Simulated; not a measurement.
# Layer-resolved density of states of 1T-BiTeI monolayer

The density of states of 1T-BiTeI monolayer, projected onto the atoms of each layer (LDA, 30 × 30 k-points in the plane). Symbols along the top name the layers, the dashed line is the valence edge. The brightest or darkest 1 % of values share one colour.

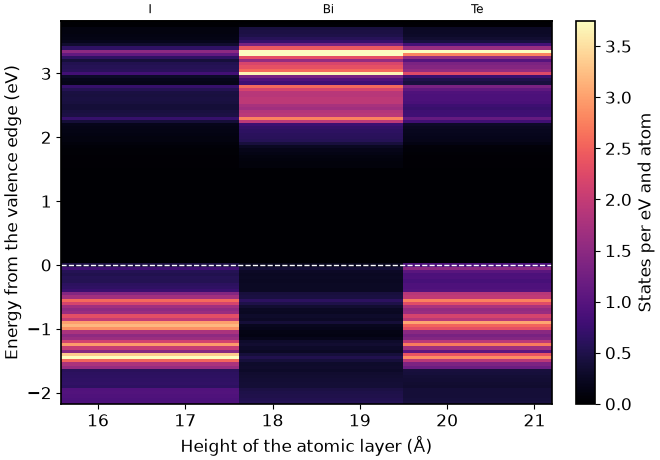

On this mesh of k-points the gap is 1.50 eV, and no layer has states in it. In the top 1 eV of the valence band the Te layer at 20.3 Å has the most states per atom (1.54 per eV), in the lowest 1 eV of the conduction band the Bi layer at 18.6 Å (0.81). Spin–orbit coupling is left out. The sheet is a model: the run doesn't tell whether it can be made.

Values given without a source come from calculations.

Cost of the run (SCF, bands and DOS, LDA, BiTeI, 3 atoms, k-mesh 30×30×1, cutoff 420 eV): 77 s of wall time on 4 threads of Arm Neoverse V2, shared host.
